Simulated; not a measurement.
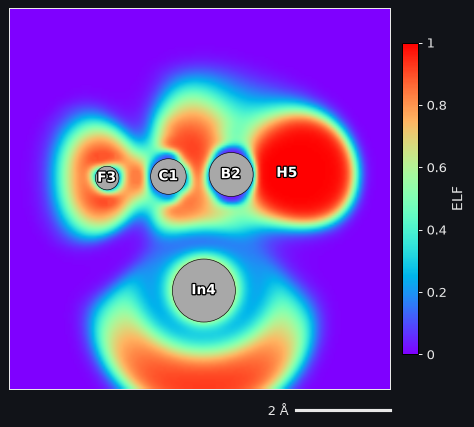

Figure. CHBFIn (SMILES F[C]1=[BH-][In+]1). ELF on the molecular plane. Grey discs cover the atomic cores.

Geometry: PBE0-D3(BJ)/def2-SVP; core potentials replace the inner electrons of In.

Computed with isolated molecule in a Gaussian basis; Kohn-Sham density functional theory, functional PBE0.

```xyz
5

C     0.5816   -0.7623   -0.5401
B    -0.4496   -0.7592    0.2996
F     1.5900   -0.7744   -1.3591
In   -0.1998    1.6422   -0.4431
H    -1.3737   -0.7437    1.0492
```

> What do the fields say about this system?

- Atoms in the plane: C, B, F, In and H.
- C–F (1.30 Å): the ELF peaks at about 0.85 between the atoms (a polar covalent bond).
- C–B (1.33 Å): the ELF peaks at about 0.80 between the atoms: a covalent bond.
- In–B (2.53 Å): the ELF peaks at about 0.65 in the valence shell of B, 0.9 Å from its nucleus, and is about 0.30 at the midpoint.
- C–In (2.53 Å): the ELF peaks at about 0.80 in the valence shell of C, 0.8 Å from its nucleus, and drops to about 0.15 between the two atoms.
- B–H (1.19 Å): the ELF climbs to about 1 towards the hydrogen, as it does in any bond to H (a covalent bond by its length).
- The ELF also peaks beside F3, away from the bonds: lone-pair regions.

The run behind this (5 atoms in its input) took 15 s of wall time on one thread of Intel Xeon at 2.5 GHz (Skylake/Cascade Lake). Launch command: `dft run input.yaml --threads 1 --pin off --max-ram 2610MiB --events-out events.jsonl --progress --plain --runs-dir runs`. The host was shared with other jobs. The program was a development build.
